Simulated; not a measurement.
## Geometry relaxation, with input and output: BHBrF3

System: BHBrF3.
Method: RKS PBE0/def2-SVP.

The input holds or restrains some coordinates. It belongs to a series of runs on one base structure; here: pulled along the bonds that form and break, towards end A. Figures and captions count atoms from 1; the log counts them from 0 in places.

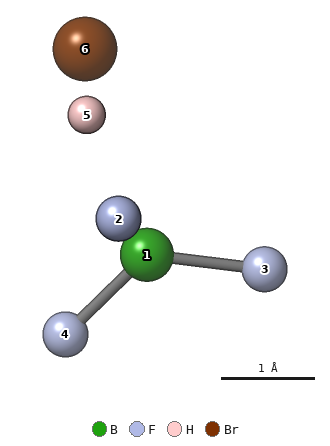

Fig. 1: The structure as given in the input (ball-and-stick view, seen at an oblique angle; atoms are numbered from 1 in the order of the input). Bond lengths as drawn: B–F 1.30 Å.

### The input
```yaml
crystal:
  periodic: [false, false, false]
  atoms:
    - { symbol: B, position_ang: [-0.4368, -0.2321, -0.4286] }
    - { symbol: F, position_ang: [-0.237, 1.1493, 0.5106] }
    - { symbol: F, position_ang: [-1.4456, -0.8944, 0.0414] }
    - { symbol: F, position_ang: [-0.3005, 0.104, -1.672] }
    - { symbol: H, position_ang: [0.8007, 0.8126, 1.007] }
    - { symbol: Br, position_ang: [1.6192, -0.9394, 0.5416] }
basis:
  gaussian: { orbitals: def2-SVP }
hamiltonian:
  xc: pbe0
relax:
  f_tol: 0.15
  max_steps: 25
  restrain:
    - { distance: [0, 5], at: 3.34, k: 30.0 }
    - { distance: [4, 1], at: 2.18, k: 30.0 }
    - { distance: [0, 1], at: 1.41, k: 30.0 }
    - { distance: [4, 5], at: 1.51, k: 30.0 }
```

Run on 2 threads of Arm Neoverse V2, 24 GiB of memory available, shared host.

Launched with:
```bash
dft run input.yaml --threads 2 --pin off --max-ram 3072MiB --backend cpu --events-out ev --progress --plain --runs-dir out
```

### Output
```
The last accepted step is kept in [file] (removed where the run ends without a failure and the disk answers)
Engine: dft, aarch64-unknown-linux-gnu
Functional definition: PBE0
  parameter a = 0.25
  parameter kappa = 0.804
  parameter beta = 0.06672455060314922
  exchange = (1 - a)*pbe_x(kappa = kappa, mu = beta*pi^2/3) + a*exact_x
  correlation = pbe_c(beta = beta)
972 factors; integrals over basis functions are off by at most 4.7e-4 eV
mean field evaluation 1: about -78858.5462 eV, gradient 3.8e1 eV
mean field evaluation 2: about -78856.7670 eV, gradient 5.2e1 eV
mean field evaluation 4: about -78860.7156 eV, gradient 1.6e0 eV
mean field evaluation 8: about -78860.7754 eV, gradient 2.0e-1 eV
mean field evaluation 16: about -78860.7754 eV, gradient 5.9e-6 eV
mean field -78860.77541799 eV, -2898.0800428575 hartree, gradient 5.9e-6 eV, S^2 0.000000; 0 other end points of the search recorded, 0 dependent functions left out
the calculation of the forces begins
reference -78860.77543907 eV, -2898.0800436322 hartree; 34, 34 occupied and 59, 59 virtual orbitals, 972 factors
relax step   1: F+E_penalty+E_count = -78860.77541799 eV  Δ(F+E_penalty+E_count) = +0.000e0 eV  max|allowed force component| = 1.806e0 eV/Å  E_restraint = 32.79961396 eV  max|allowed force component, restraints' pulls added| = 2.960e1 eV/Å  Δτ_max = 0.0000 Å  (27 SCF iters, accepted)
  distance B 0 - Br 5 = 2.3809 Å
  distance H 4 - F 1 = 1.1986 Å
  distance B 0 - F 1 = 1.6823 Å
  distance H 4 - Br 5 = 1.9890 Å
these checks for a lower state are left out or cut short: starts, cluster_reference, orbital_swaps, neighbouring_geometries, increment
972 factors; integrals over basis functions are off by at most 4.4e-4 eV
mean field -78860.72059313 eV, -2898.0780280811 hartree, gradient 1.8e-5 eV, S^2 0.000000; 0 other end points of the search recorded, 0 dependent functions left out
the calculation of the forces begins
reference -78860.72061456 eV, -2898.0780288688 hartree; 34, 34 occupied and 59, 59 virtual orbitals, 972 factors
relax step   2: F+E_penalty+E_count = -78860.72059313 eV  Δ(F+E_penalty+E_count) = +5.482e-2 eV  max|allowed force component| = 3.224e0 eV/Å  E_restraint = 15.52121744 eV  max|allowed force component, restraints' pulls added| = 2.260e1 eV/Å  Δτ_max = 0.1948 Å  (34 SCF iters, accepted)
  distance B 0 - Br 5 = 2.6851 Å
  distance H 4 - F 1 = 1.4828 Å
  distance B 0 - F 1 = 1.5801 Å
  distance H 4 - Br 5 = 1.8113 Å
these checks for a lower state are left out or cut short: starts, cluster_reference, orbital_swaps, neighbouring_geometries, increment
972 factors; integrals over basis functions are off by at most 5.2e-4 eV
mean field evaluation 32: about -78861.6003 eV, gradient 1.4e-5 eV
mean field -78861.60033346 eV, -2898.1103579421 hartree, gradient 1.4e-5 eV, S^2 0.000000; 0 other end points of the search recorded, 0 dependent functions left out
the calculation of the forces begins
reference -78861.60035519 eV, -2898.1103587405 hartree; 34, 34 occupied and 59, 59 virtual orbitals, 972 factors
relax step   3: F+E_penalty+E_count = -78861.60033346 eV  Δ(F+E_penalty+E_count) = -8.797e-1 eV  max|allowed force component| = 3.618e0 eV/Å  E_restraint = 5.17135930 eV  max|allowed force component, restraints' pulls added| = 1.299e1 eV/Å  Δτ_max = 0.1950 Å  (36 SCF iters, accepted)
  distance B 0 - Br 5 = 2.9171 Å
  distance H 4 - F 1 = 1.7988 Å
  distance B 0 - F 1 = 1.4698 Å
  distance H 4 - Br 5 = 1.6406 Å
these checks for a lower state are left out or cut short: starts, cluster_reference, orbital_swaps, neighbouring_geometries, increment
972 factors; integrals over basis functions are off by at most 9.2e-4 eV
mean field -78862.28864093 eV, -2898.1356527751 hartree, gradient 8.2e-6 eV, S^2 0.000000; 0 other end points of the search recorded, 0 dependent functions left out
the calculation of the forces begins
reference -78862.28866304 eV, -2898.1356535876 hartree; 34, 34 occupied and 59, 59 virtual orbitals, 972 factors
relax step   4: F+E_penalty+E_count = -78862.28864093 eV  Δ(F+E_penalty+E_count) = -6.883e-1 eV  max|allowed force component| = 1.214e0 eV/Å  E_restraint = 0.38258538 eV  max|allowed force component, restraints' pulls added| = 3.173e0 eV/Å  Δτ_max = 0.1949 Å  (33 SCF iters, accepted)
  distance B 0 - Br 5 = 3.2123 Å
  distance H 4 - F 1 = 2.1082 Å
  distance B 0 - F 1 = 1.3522 Å
  distance H 4 - Br 5 = 1.4832 Å
these checks for a lower state are left out or cut short: starts, cluster_reference, orbital_swaps, neighbouring_geometries, increment
972 factors; integrals over basis functions are off by at most 9.2e-4 eV
mean field -78862.35588230 eV, -2898.1381238497 hartree, gradient 2.3e-5 eV, S^2 0.000000; 0 other end points of the search recorded, 0 dependent functions left out
the calculation of the forces begins
reference -78862.35590467 eV, -2898.1381246717 hartree; 34, 34 occupied and 59, 59 virtual orbitals, 972 factors
relax step   5: F+E_penalty+E_count = -78862.35588230 eV  Δ(F+E_penalty+E_count) = -6.724e-2 eV  max|allowed force component| = 1.147e0 eV/Å  E_restraint = 0.11429726 eV  max|allowed force component, restraints' pulls added| = 1.544e0 eV/Å  Δτ_max = 0.1999 Å  (27 SCF iters, accepted)
  distance B 0 - Br 5 = 3.2784 Å
  distance H 4 - F 1 = 2.1567 Å
  distance B 0 - F 1 = 1.3613 Å
  distance H 4 - Br 5 = 1.4797 Å
these checks for a lower state are left out or cut short: starts, cluster_reference, orbital_swaps, neighbouring_geometries, increment
972 factors; integrals over basis functions are off by at most 9.4e-4 eV
mean field -78862.37520893 eV, -2898.1388340902 hartree, gradient 9.0e-6 eV, S^2 0.000000; 0 other end points of the search recorded, 0 dependent functions left out
the calculation of the forces begins
reference -78862.37523146 eV, -2898.1388349184 hartree; 34, 34 occupied and 59, 59 virtual orbitals, 972 factors
relax step   6: F+E_penalty+E_count = -78862.37520893 eV  Δ(F+E_penalty+E_count) = -1.933e-2 eV  max|allowed force component| = 1.307e0 eV/Å  E_restraint = 0.05993550 eV  max|allowed force component, restraints' pulls added| = 4.320e-1 eV/Å  Δτ_max = 0.0752 Å  (29 SCF iters, accepted)
  distance B 0 - Br 5 = 3.3349 Å
  distance H 4 - F 1 = 2.1825 Å
  distance B 0 - F 1 = 1.3576 Å
  distance H 4 - Br 5 = 1.4752 Å
these checks for a lower state are left out or cut short: starts, cluster_reference, orbital_swaps, neighbouring_geometries, increment
972 factors; integrals over basis functions are off by at most 9.6e-4 eV
mean field -78862.38391233 eV, -2898.1391539342 hartree, gradient 8.3e-6 eV, S^2 0.000000; 0 other end points of the search recorded, 0 dependent functions left out
the calculation of the forces begins
reference -78862.38393468 eV, -2898.1391547556 hartree; 34, 34 occupied and 59, 59 virtual orbitals, 972 factors
relax step   7: F+E_penalty+E_count = -78862.38391233 eV  Δ(F+E_penalty+E_count) = -8.703e-3 eV  max|allowed force component| = 1.165e0 eV/Å  E_restraint = 0.05770429 eV  max|allowed force component, restraints' pulls added| = 4.629e-2 eV/Å  Δτ_max = 0.0680 Å  (29 SCF iters, accepted)
  distance B 0 - Br 5 = 3.3408 Å
  distance H 4 - F 1 = 2.1834 Å
  distance B 0 - F 1 = 1.3604 Å
  distance H 4 - Br 5 = 1.4729 Å
972 factors; integrals over basis functions are off by at most 9.6e-4 eV
mean field evaluation 64: about -78860.1439 eV, gradient 3.9e1 eV
```

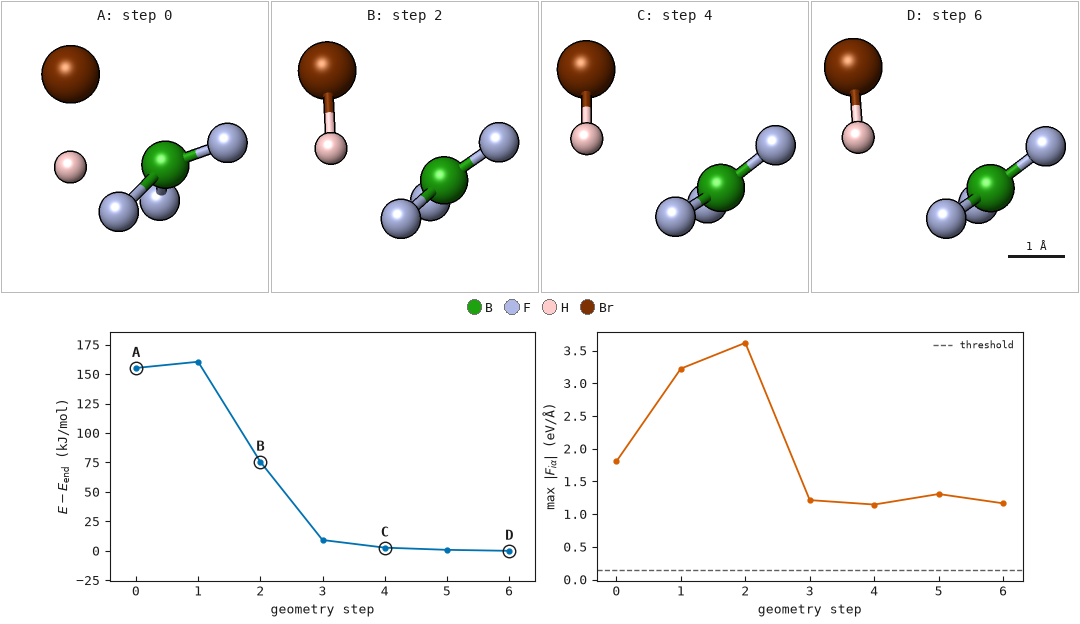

Fig. 2: Frames of the restrained relaxation (ball-and-stick view, seen at a tilt) above the curves, on which the letters mark them (the first geometry is step 0 here and step 1 in the log).

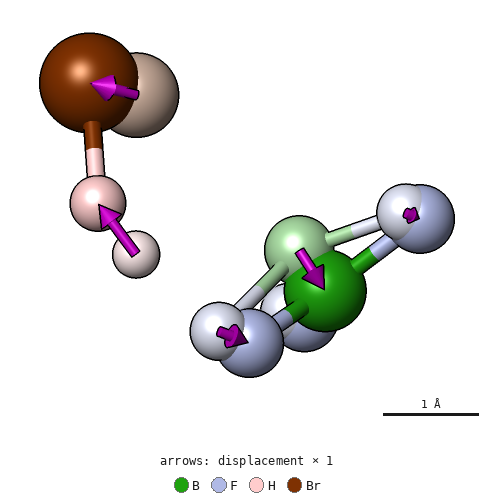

Fig. 3: Start (faint) and end (solid) with the displacements as pink arrows, at true length (ball-and-stick view, seen at a tilt). The two geometries are laid on each other by the best rigid fit. The energy falls by 155.2 kJ/mol in 6 geometry steps. Largest force component: 1.8 eV/Å at the start, 1.2 eV/Å at the end. H5 moves most after the best rigid fit: 0.67 Å. By element the largest moves are H 0.67 Å, Br 0.59 Å, B 0.51 Å, F 0.38 Å. Among the contacts that change: H5–Br6 1.989 → 1.473 Å, B1–F2 1.682 → 1.360 Å, B1–F3 1.295 → 1.305 Å. New bonds form: H5–Br6 (1.99 → 1.47 Å). Among the angles that change: F2–B1–F3 108.0° → 119.2°, F3–B1–F4 124.3° → 121.6°. (Atoms are counted from 1 in the order of the input.)

```
mean field -78862.38391233 eV, -2898.1391539342 hartree, gradient 8.3e-6 eV, S^2 0.000000; 1 other end points of the search recorded, 0 dependent functions left out
the calculation of the forces begins
reference -78862.38393468 eV, -2898.1391547556 hartree; 34, 34 occupied and 59, 59 virtual orbitals, 972 factors
Total energy: -78862.38393468 eV, -2898.1391547556 hartree
Atom 0 at    -0.847321     0.060950    -0.532486 Å, force     0.383835     1.165142     0.932912 eV/Å
Atom 1 at    -0.520128     1.095275     0.288383 Å, force    -0.455521    -1.129636    -0.962110 eV/Å
Atom 2 at    -1.592273    -0.905741    -0.071371 Å, force    -0.006037    -0.001451     0.001568 eV/Å
Atom 3 at    -0.451040     0.085505    -1.775271 Å, force    -0.001728     0.002728    -0.004209 eV/Å
Atom 4 at     1.367140     0.469833     1.190759 Å, force     0.567848    -0.981449    -0.192108 eV/Å
Atom 5 at     2.043622    -0.805822     0.899985 Å, force    -0.488397     0.944666     0.223946 eV/Å
Dipole moment:    -0.075541     0.142732     0.032755 e Å
```

### Trajectory as extended XYZ (Å, eV, eV/Å), 7 frames, from step=1 to step=7
```
6
Properties=species:S:1:pos:R:3:forces:R:3 step=1 energy=-78860.77542
B    -0.4368   -0.2321   -0.4286    1.4901   0.9558   1.5640
F    -0.2370    1.1493    0.5106    1.7867  -1.2949   0.4282
F    -1.4456   -0.8944    0.0414   -0.2061  -0.3038   0.1880
F    -0.3005    0.1040   -1.6720    0.1797   0.0218  -0.3632
H     0.8007    0.8126    1.0070   -1.8056  -0.5777  -1.5310
Br    1.6192   -0.9394    0.5416   -1.4448   1.1988  -0.2859
6
Properties=species:S:1:pos:R:3:forces:R:3 step=2 energy=-78860.72059
B    -0.5718   -0.1280   -0.4585    0.6604   3.2240   2.3409
F    -0.3396    1.1494    0.4421    0.2222  -2.4373  -1.2820
F    -1.4685   -0.9052    0.0386   -0.1139  -0.5710  -0.0127
F    -0.3092    0.1055   -1.6960    0.1899  -0.3099  -0.4582
H     0.9408    0.6782    1.0228    0.5082  -2.3230  -0.9972
Br    1.7483   -0.9000    0.6509   -1.4668   2.4173   0.4091
6
Properties=species:S:1:pos:R:3:forces:R:3 step=3 energy=-78861.60033
B    -0.6907   -0.0278   -0.4797    0.4418   3.6181   2.4256
F    -0.4594    1.1533    0.3641   -0.4604  -2.5099  -1.7790
F    -1.4679   -0.9154    0.0395   -0.1345  -0.5804  -0.2135
F    -0.3037    0.0996   -1.7024    0.0327  -0.4368  -0.4599
H     1.0917    0.5588    1.0545    1.3686  -2.6544  -0.6160
Br    1.8301   -0.8684    0.7240   -1.2482   2.5633   0.6429
6
Properties=species:S:1:pos:R:3:forces:R:3 step=4 energy=-78862.28864
B    -0.8387    0.0923   -0.5085    1.2144   0.3207   0.9898
F    -0.5742    1.1533    0.2869   -0.6152  -0.6587  -0.7989
F    -1.4676   -0.9299    0.0384    0.0182   0.5535  -0.7762
F    -0.2979    0.0898   -1.7118   -0.8158  -0.1696   0.4794
H     1.2413    0.4376    1.0847    0.7119  -1.1471  -0.1860
Br    1.9372   -0.8431    0.8102   -0.5135   1.1012   0.2919
6
Properties=species:S:1:pos:R:3:forces:R:3 step=5 energy=-78862.35588
B    -0.8518    0.0564   -0.5383    0.7468   0.9351   1.0531
F    -0.4876    1.0691    0.2954   -0.6745  -0.9867  -1.0271
F    -1.5879   -0.9144   -0.0568    0.0597   0.2238  -0.2937
F    -0.4356    0.0897   -1.7799   -0.2849  -0.0787   0.2198
H     1.3789    0.5017    1.2148    0.5778  -1.1465  -0.2767
Br    1.9841   -0.8024    0.8647   -0.4250   1.0530   0.3246
6
Properties=species:S:1:pos:R:3:forces:R:3 step=6 energy=-78862.37521
B    -0.8425    0.0379   -0.5429    0.1201   1.3073   0.8407
F    -0.4802    1.0489    0.2875   -0.4183  -1.0449  -0.8874
F    -1.6354   -0.8961   -0.0904    0.1339  -0.0661  -0.0404
F    -0.4925    0.0985   -1.7998    0.0655  -0.1259   0.0620
H     1.4073    0.5005    1.2362    0.5574  -1.0494  -0.2389
Br    2.0432   -0.7898    0.9094   -0.4586   0.9789   0.2641
6
Properties=species:S:1:pos:R:3:forces:R:3 step=7 energy=-78862.38391
B    -0.8473    0.0609   -0.5325    0.3838   1.1651   0.9329
F    -0.5201    1.0953    0.2884   -0.4555  -1.1296  -0.9621
F    -1.5923   -0.9057   -0.0714   -0.0060  -0.0015   0.0016
F    -0.4510    0.0855   -1.7753   -0.0017   0.0027  -0.0042
H     1.3671    0.4698    1.1908    0.5678  -0.9814  -0.1921
Br    2.0436   -0.8058    0.9000   -0.4884   0.9447   0.2239
```

### Results in brief

```json
{"quantity": "outcome", "value": "converged under the restraints of the input"}
{"quantity": "total energy", "value": "−78862.3839 eV"}
{"quantity": "mean-field energy", "value": "−78862.3839 eV"}
{"quantity": "largest force (length of the vector) at the end, held atoms and coordinates included", "value": "1.552 eV/Å"}
{"quantity": "wall time", "value": "13 s (CPU time 25 s)"}
{"quantity": "peak memory", "value": "0.2 GiB"}
```
